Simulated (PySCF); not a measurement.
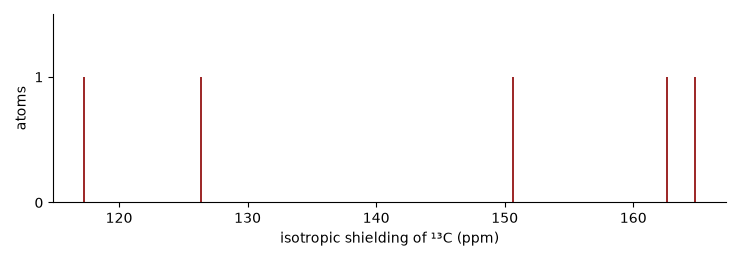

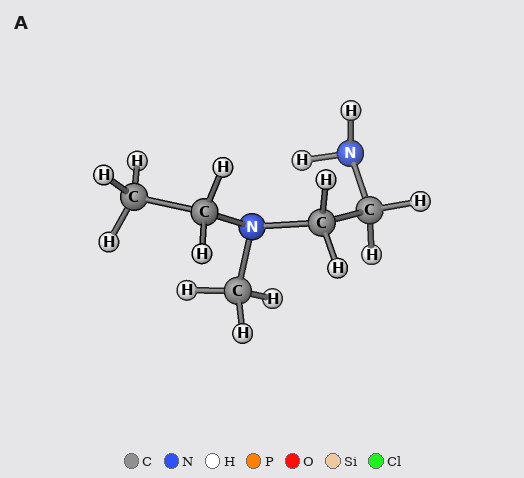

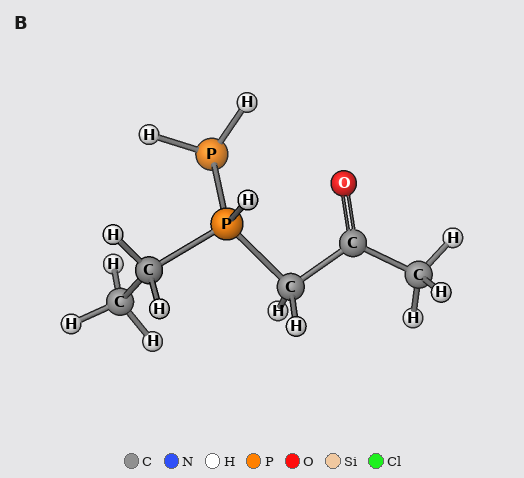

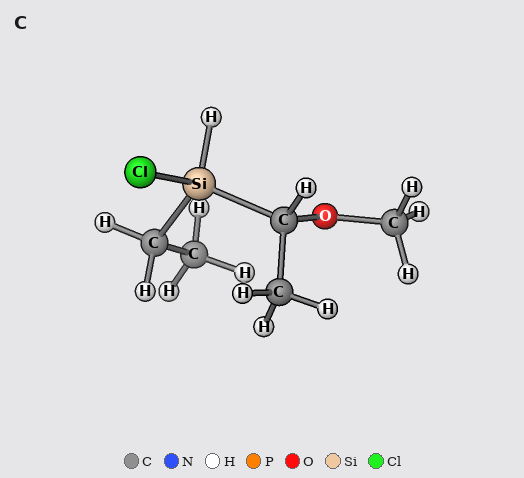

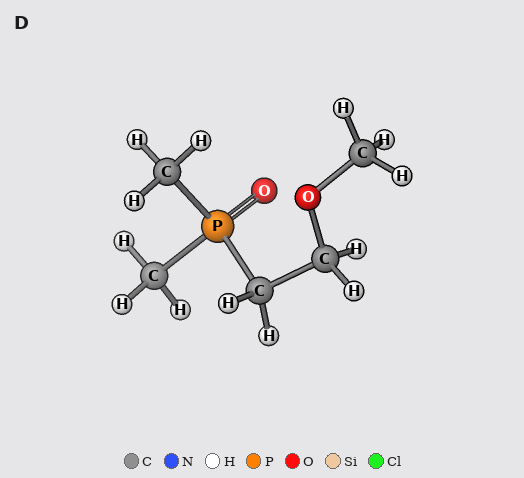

The sticks are computed shieldings of one of the molecules, for one fixed geometry (GFN2-xTB) with near-equal lines merged to their mean. Low shielding means a high chemical shift. Method: GIAO PBE0/pcSseg-1 NMR shielding, non-relativistic, gas phase (PySCF 2.14.0).

Which molecule gives this pattern?

D, `COCCP(C)(C)=O`. Its 5 C atoms give lines at 117.3, 126.4, 150.6, 162.6, 164.8 ppm.

The geometry is semi-empirical. Around P, Si such bond lengths and angles can be off by a tenth of an ångström or more and by several degrees, and values that hang on the shape move with them.

Cost: 4 timed runs behind this (PBE0/pcSseg-1 NMR shielding; inputs of 21 atoms) took 19 to 47 s of wall time each, on one thread of various AMD EPYC, Arm Neoverse and Intel Xeon processors. The hosts were shared with other jobs.
